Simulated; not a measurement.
## NSF$_{3}$: single-point calculation

- system: NSF$_{3}$, multiplicity 3
- method: wB97X/def2-SVPD, UKS

The run did not end well. The geometry is that of the parent species in another charge or spin state. The geometry comes from this level: PBE0-D4/def2-TZVP.

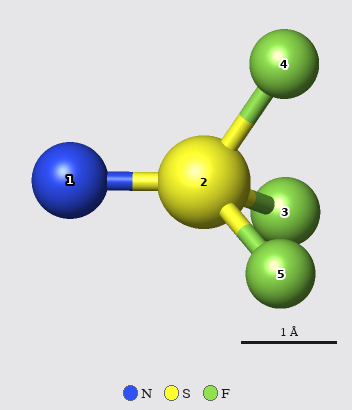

Figure 1. The structure as given in the input (ball-and-stick view, seen at a tilt; atoms are numbered from 1 in the order of the input). Bond lengths as drawn: F–S 1.55 Å and N–S 1.41 Å.

## The input
```yaml
crystal:
  periodic: [false, false, false]
  atoms:
    - symbol: N
      position_ang: [-0.349630, -0.004150, 1.591380]
    - symbol: S
      position_ang: [-0.047340, -0.000560, 0.215490]
    - symbol: F
      position_ang: [1.023370, -0.939300, -0.408980]
    - symbol: F
      position_ang: [-1.108620, -0.317610, -0.875740]
    - symbol: F
      position_ang: [0.482210, 1.261610, -0.522150]
basis:
  gaussian:
    orbitals: def2-SVPD
magnetization:
  spin_polarized: true
  initial_magnetization: 2
hamiltonian:
  xc: {name: wB97X}
accuracy: high
output: {orbitals: {seedname: orbitals}}
```

Machine: 1 thread of Arm Neoverse V2, 24 GiB of memory available, shared host.

Run as:
```bash
dft run job.yaml --threads 1 --pin off --max-ram 3480MiB --events-out events.jsonl --progress --plain --runs-dir runs
```

## What the program printed
```
Functional definition: wB97X
  name "wB97X"
  parameter omega = 0.3/bohr
  parameter cx = 0.157706
  parameter cx1 = 0.726479
  parameter cx2 = 1.04760
  parameter cx3 = -5.70635
  parameter cx4 = 13.2794
  parameter css1 = -4.33879
  parameter css2 = 18.2308
  parameter css3 = -31.7430
  parameter css4 = 17.2901
  parameter cos1 = 2.37031
  parameter cos2 = -11.3995
  parameter cos3 = 6.58405
  parameter cos4 = -3.78132
  exchange = spin_sum(e_x_unif_sr(omega)*poly(b97_u_x, 1 - cx, cx1, cx2, cx3, cx4)) + cx*exact_x_sr(omega)
      + exact_x_lr(omega)
  correlation = spin_sum(e_c_pw_same_spin*poly(b97_u_same, 1, css1, css2, css3, css4))
      + integral(e_c_pw_opposite_spin*poly(b97_u_opposite, 1, cos1, cos2, cos3, cos4))
2313 factors; integrals over basis functions are off by at most 2.8e-9 eV
447 factors; integrals over basis functions are off by at most 1.5e-9 eV
mean field evaluation 1: about -20447.6059 eV, gradient 3.9e1 eV
mean field evaluation 2: about -20447.6334 eV, gradient 4.1e1 eV
mean field evaluation 4: about -20452.8063 eV, gradient 1.4e0 eV
mean field evaluation 8: about -20453.0313 eV, gradient 9.3e-2 eV
mean field evaluation 16: about -20453.0315 eV, gradient 1.9e-3 eV
mean field evaluation 32: about -20453.0315 eV, gradient 1.3e-4 eV
```

## What the run reported

| quantity | value |
| --- | --- |
| outcome | stopped at the time limit |
| wall time | 5.6 min |
| peak memory | 1 GiB |

## Diagnosis

The run was cut off by its time limit, so the output is incomplete.
